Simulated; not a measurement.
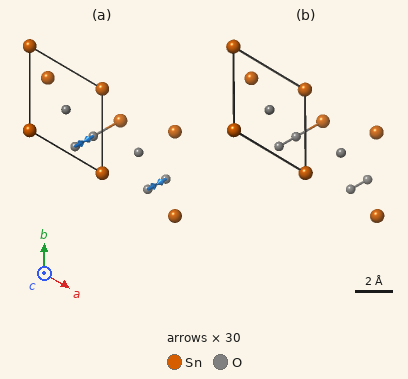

The structure of solid Sn2O3 (a generated structure, set up in I-4m2) (coarse preliminary run) before (left) and after (right) a relaxation, at one scale. The blue arrows give the displacements (the part carried along by the change of the cell is left out), 30 times their true length.

A ball-and-stick model of the cell of the calculation, repeated 2 × 1 × 1 with one cell outlined, seen along the c axis.

These are results of an electronic-structure code, DFT PBE, scalar-relativistic, plane waves, PAW, not measurements.

Input file:
```yaml
crystal:
  lattice:
    - [-2.87421372, 2.87421372, 2.83057377]
    - [2.87421372, -2.87421372, 2.83057377]
    - [2.87421372, 2.87421372, -2.83057377]
  atoms:
    - { symbol: Sn, position: [0.0, 0.0, 0.0] }
    - { symbol: Sn, position: [0.25, 0.75, 0.5] }
    - { symbol: O, position: [0.87427948, 0.37427948, 0.5] }
    - { symbol: O, position: [0.62572052, 0.12572052, 0.5] }
    - { symbol: O, position: [0.5, 0.5, 0.0] }
basis:
  ecutwfc: 420
kpoints:
  mp_grid: { grid: [4, 4, 4] }
hamiltonian:
  xc: pbe
scf:
  occupations: { method: gaussian, width: 0.1 }
  lower_state_search: "off"
output:
  forces: true
  stress: true
  eigenvalues: true
relax:
  adjacent_minimum: "off"
  f_tol: 0.04
  max_steps: 70
  cell: { stress_tol: 0.4 }
```

Command:
```bash
dft run input.yaml --threads 1 --pin off --max-ram 2560MiB --backend cpu --events-out ev --progress --plain --runs-dir out
```

Question: Summarise the run.

Answer: After 3 accepted moves (4 points after the start) the energy has fallen by 0.120 eV per cell of the calculation. Largest force component: 1.6 eV/Å at the start, 0.028 eV/Å at the end. Pressure: −4.04 GPa at the start and −0.03 GPa at the end. At 1 point the geometry stayed and the basis and grid were re-selected for the new cell (energy shift of 6.8 meV per cell of the calculation at most each time). The largest moves relative to the cell, 0.025 Å, are those of O3 and O4. O4 goes along [1 1 0]. Sn stays in place. Cell: a = b = c 4.953 → 4.895 Å (−1.2 %), α 109.1° → 108.6°, β 109.1° → 108.6°, γ 110.3° → 111.3°. Volume −3.5 %. Among the contacts that change: O3–O4 1.407 → 1.323 Å, Sn2–O3 2.127 → 2.101 Å. The space group stays I-4m2 (No. 119). The run took 21 s on 1 thread of Arm Neoverse V1, with other jobs on the host, peak memory 0.3 GiB.

Limits of the set-up: layers or molecules are held without a dispersion correction, so their spacing is unreliable.
